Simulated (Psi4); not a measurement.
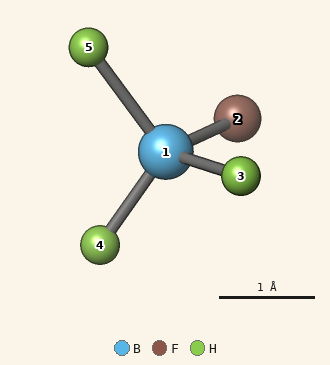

The structure (ball-and-stick view, seen at a tilt; atoms are numbered from 1 in the order of the input).

Single-point calculation of BH3F (charge −1)

System: BH3F, charge −1, SMILES [BH3-]F.
Method: wB97M-V/def2-TZVPP, RKS (Psi4 1.11).

A bond length was changed on purpose from its optimised value.

## Input (bfh3.py)
```python
import psi4

psi4.set_memory(1600000000)
psi4.set_num_threads(1)
psi4.set_output_file('run.log', False)

with open('bfh3.xyz') as f:
    atoms = ''.join(f.readlines()[2:])
m = psi4.geometry('-1 1\n' + atoms + 'symmetry c1')

psi4.set_options({
    'reference': 'rks',
    'puream': True,
    'e_convergence': 1e-09,
    'd_convergence': 1e-08,
    'scf_type': 'pk',
    'dft_radial_points': 99,
    'dft_spherical_points': 590,
})

E, wfn = psi4.energy('wb97m-v/def2-TZVPP', return_wfn=True)
print('E =', round(E, 9))
```

## File bfh3.xyz
```
5
BFH3
B     -0.119424    -0.127679     0.014071
F      0.771876    -0.874869     0.874931
H     -1.151014     0.107251     0.636061
H     -0.358234    -0.808249    -0.979579
H      0.522090     1.075700    -0.353640
```

Command:
```bash
python bfh3.py
```

## What the program printed
```
ianni,

    h
    h
    h

    -----------------------------------------------------------------------

    Memory:     1.5 GiB
    Threads:    1
                ecpint, einsums, f̶o̶r̶t̶e̶, gauxc, gcp, g̶d̶m̶a̶, geometric, g̶p̶u̶_̶d̶f̶c̶c̶,
                i̶n̶t̶e̶g̶r̶a̶t̶o̶r̶x̶x̶, i̶p̶i̶, libefp, m̶d̶i̶, m̶p̶2̶d̶, m̶r̶c̶c̶, ooo,
                o̶p̶e̶n̶f̶e̶r̶m̶i̶o̶n̶p̶s̶i̶4̶, pcmsolver, p̶s̶i̶4̶f̶o̶c̶k̶c̶i̶, p̶s̶i̶x̶a̶s̶,
                p̶y̶e̶i̶n̶s̶u̶m̶s̶, r̶e̶s̶p̶, s̶i̶m̶i̶n̶t̶, s̶n̶s̶m̶p̶2̶,
                v̶2̶r̶d̶m̶_̶c̶a̶s̶s̶c̶f̶

   => Loading Basis Set <=

    Name: DEF2-TZVPP
    Role: ORBITAL
    Keyword: BASIS

         ---------------------------------------------------------
                                   SCF
                              RKS Reference
                        1 Threads,   1525 MiB Core
         ---------------------------------------------------------

  ==> Geometry <==

    Molecular point group: c1
    Full point group: C1

    Geometry (in Angstrom), charge = -1, multiplicity = 1:

       Center              X                  Y                   Z               Mass
    ------------   -----------------  -----------------  -----------------  -----------------
         B           -0.493457027563     0.406638426337    -0.472577941033    11.009305360000
         F            0.397842972437    -0.340551573663     0.388282058967    18.998403162730
         H           -1.525047027563     0.641568426337     0.149412058967     1.007825032230
         H           -0.732267027563    -0.273931573663    -1.466227941033     1.007825032230
         H            0.148056972437     1.610017426337    -0.840288941033     1.007825032230

  Running in c1 symmetry.

  Rotational constants: A =      3.71247  B =      0.78560  C =      0.77010 [cm^-1]
  Rotational constants: A = 111296.90896  B =  23551.69379  C =  23086.92456 [MHz]
  Nuclear repulsion =   29.828743603607020

  Charge       = -1
  Multiplicity = 1
  Electrons    = 18
  Nalpha       = 9
  Nbeta        = 9

  ==> Algorithm <==

  SCF Algorithm Type is PK.
  DIIS enabled.
  MOM disabled.
  Fractional occupation disabled.
  Guess Type is SAD.
  Energy threshold   = 1.00e-09
  Density threshold  = 1.00e-08
  Integral threshold = 1.00e-12

  ==> Primary Basis <==

  Basis Set: DEF2-TZVPP
    Blend: DEF2-TZVPP
    Number of shells: 40
    Number of basis functions: 104
    Number of Cartesian functions: 117
    Spherical Harmonics?: true
    Max angular momentum: 3

  ==> DFT Potential <==

   => LibXC <=

    Version 7.1.2

   => Composite Functional: WB97M-V <=

    wB97M-V Hyb-GGA Exchange-Correlation Functional

    Deriv               =              1
    GGA                 =           TRUE
    Meta                =           TRUE

    Exchange Hybrid     =           TRUE
    MP2 Hybrid          =          FALSE

   => Exchange-Correlation Functionals <=

    1.0000   wB97M-V exchange-correlation functional

   => Exact (HF) Exchange <=

    0.8500            HF,LR [omega = 0.3000]
    0.1500               HF

   => LibXC Density Thresholds  <==

    XC_HYB_MGGA_XC_WB97M_V:  1.00E-13

   => VV10 Non-Local Parameters <=

    VV10 B              =     6.0000E+00
    VV10 C              =     1.0000E-02

   => Molecular Quadrature <=

    Radial Scheme          =       TREUTLER
    Pruning Scheme         =           NONE
    Nuclear Scheme         =       TREUTLER

    Blocking Scheme        =         OCTREE
    BS radius alpha        =              1
    Pruning alpha          =              1
    Radial Points          =             99
    Spherical Points       =            590
    Total Points           =         282327
    Total Blocks           =           2095
    Max Points             =            256
    Max Functions          =            104
    Weights Tolerance      =       1.00E-15

  ==> Integral Setup <==

  Using in-core PK algorithm.
   Calculation information:
      Number of atoms:                   5
      Number of AO shells:              40
      Number of primitives:             64
      Number of atomic orbitals:       117
      Number of basis functions:       104

      Integral cutoff                 1.00e-12
      Number of threads:                 1

  Performing in-core PK
  Using 44725590 doubles for integral storage.
  We computed 333090 shell quartets total.
  Whereas there are 336610 unique shell quartets.

  Computing range-separated integrals for PK
  We computed 333090 wK shell quartets total.
  Whereas there are 336610 wK unique shell quartets.

  ==> DiskJK: Disk-Based J/K Matrices <==

    J tasked:                  Yes
    K tasked:                  Yes
    wK tasked:                 Yes
    Omega:               3.000E-01
    Memory [MiB]:              892
    Schwarz Cutoff:          1E-12

  Cached 12.5% of DFT collocation blocks in 0.236 [GiB].

  Minimum eigenvalue in the overlap matrix is 1.5781020050E-03.
  Reciprocal condition number of the overlap matrix is 2.5474441076E-04.
    Using symmetric orthogonalization.

  ==> Pre-Iterations <==

  SCF Guess: Superposition of Atomic Densities via on-the-fly atomic UHF (no occupation information).

   -------------------------
    Irrep   Nso     Nmo
   -------------------------
     A        104     104
   -------------------------
    Total     104     104
   -------------------------

  ==> Iterations <==

                        Total Energy        Delta E     RMS |[F,P]|

   @RKS iter SAD:  -125.71029273798673   -1.25710e+02   0.00000e+00
   @RKS iter   1:  -126.43488017224591   -7.24587e-01   4.60101e-03 ADIIS/DIIS
   @RKS iter   2:  -126.48469851825043   -4.98183e-02   4.46368e-03 ADIIS/DIIS
   @RKS iter   3:  -126.54894851959472   -6.42500e-02   6.20035e-04 ADIIS/DIIS
   @RKS iter   4:  -126.55060487557186   -1.65636e-03   1.16848e-04 ADIIS/DIIS
   @RKS iter   5:  -126.55068590719362   -8.10316e-05   1.97359e-05 DIIS
   @RKS iter   6:  -126.55069138386969   -5.47668e-06   4.51721e-06 DIIS
   @RKS iter   7:  -126.55069174967392   -3.65804e-07   7.18337e-07 DIIS
   @RKS iter   8:  -126.55069176010342   -1.04295e-08   1.41072e-07 DIIS
   @RKS iter   9:  -126.55069176052049   -4.17074e-10   2.52232e-08 DIIS
   @RKS iter  10:  -126.55069176053954   -1.90425e-11   6.75076e-09 DIIS
  Energy and wave function converged.

  ==> Post-Iterations <==

   Electrons on quadrature grid:
      Ntotal   =   17.9999999821 ; deviation = -1.792e-08

    Orbital Energies [Eh]
    ---------------------

    Doubly Occupied:

       1A    -24.608887     2A     -6.660671     3A     -1.032136
       4A     -0.395973     5A     -0.287640     6A     -0.285152
       7A     -0.270840     8A     -0.147837     9A     -0.132649

    Virtual:

      10A      0.299074    11A      0.307173    12A      0.331016
      13A      0.340589    14A      0.417112    15A      0.431803
      16A      0.448355    17A      0.592668    18A      0.662844
      19A      0.684939    20A      0.747010    21A      0.760241
      22A      0.784892    23A      0.818991    24A      0.930634
      25A      0.966913    26A      0.972645    27A      0.993136
      28A      1.010892    29A      1.037854    30A      1.057717
      31A      1.090893    32A      1.103941    33A      1.177069
      34A      1.299329    35A      1.310090    36A      1.348999
      37A      1.509807    38A      1.531242    39A      1.578869
      40A      1.662869    41A      1.684938    42A      1.738476
      43A      2.037155    44A      2.062522    45A      2.177552
      46A      2.212403    47A      2.234605    48A      2.275711
      49A      2.301295    50A      2.358510    51A      2.442286
      52A      2.473950    53A      2.484922    54A      2.610500
      55A      2.616572    56A      2.683598    57A      3.008294
      58A      3.026194    59A      3.058645    60A      3.122663
      61A      3.232523    62A      3.295812    63A      3.511741
      64A      3.533942    65A      3.537775    66A      3.741730
      67A      3.784814    68A      3.804545    69A      3.953273
      70A      3.997931    71A      4.030210    72A      4.059702
      73A      4.121191    74A      4.182352    75A      4.211089
      76A      4.229982    77A      4.290221    78A      4.327097
      79A      4.385177    80A      4.465978    81A      4.526436
      82A      4.610860    83A      4.656553    84A      4.678958
      85A      4.710730    86A      4.789001    87A      4.804474
      88A      4.950740    89A      4.988121    90A      5.040883
      91A      7.287024    92A      7.291700    93A      7.386648
      94A      7.398670    95A      7.502242    96A      7.511713
      97A      7.538157    98A      8.803110    99A      8.805508
     100A      9.143241   101A      9.161800   102A      9.234987
     103A     15.932360   104A     57.748286

    Final Occupation by Irrep:
              A
    DOCC [     9 ]
    NA   [     9 ]
    NB   [     9 ]

  @RKS Final Energy:  -126.55069176053954

   => Energetics <=

    Nuclear Repulsion Energy =             29.8287436036070197
    One-Electron Energy =                -238.1556385008674965
    Two-Electron Energy =                  92.9007946444215094
    DFT Exchange-Correlation Energy =     -11.1985955581239232
    Empirical Dispersion Energy =           0.0000000000000000
    VV10 Nonlocal Energy =                  0.0740040504233556
    Total Energy =                       -126.5506917605395358

Computation Completed

Properties will be evaluated at   0.000000,   0.000000,   0.000000 [a0]

Properties computed using the SCF density matrix

 Multipole Moments:

 ------------------------------------------------------------------------------------
     Multipole            Electronic (a.u.)      Nuclear  (a.u.)        Total (a.u.)
 ------------------------------------------------------------------------------------

 L = 1.  Multiply by 2.5417464519 to convert [e a0] to [Debye]
 Dipole X            :          2.3617672           -1.8820831            0.4796841
 Dipole Y            :         -2.5088304            1.7874584           -0.7213720
 Dipole Z            :          2.5830133           -1.9378310            0.6451824
 Magnitude           :                                                    1.0801549

 ------------------------------------------------------------------------------------

	total time  =         72 seconds =       1.20 minutes
```

## Standard output
```
E = -126.550691761
```

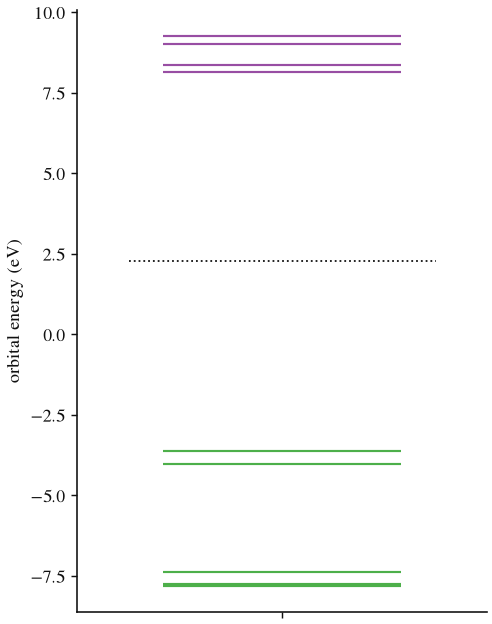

Orbital energies near the frontier; the dotted line parts filled from empty levels, and levels within 0.02 eV of each other stand side by side. Highest filled −3.61 eV, lowest empty 8.14 eV, 11.75 eV apart.

## Results in brief

```json
{"quantity": "outcome", "value": "converged"}
{"quantity": "total energy", "value": "−126.550692 hartree"}
{"quantity": "basis functions", "value": "104"}
{"quantity": "HOMO", "value": "−3.61 eV"}
{"quantity": "LUMO", "value": "8.14 eV"}
{"quantity": "hardware", "value": "1 thread of Intel Xeon (Sapphire Rapids), 64 GiB of memory available, shared host"}
{"quantity": "wall time", "value": "74 s"}
{"quantity": "peak memory", "value": "0.81 GiB"}
```
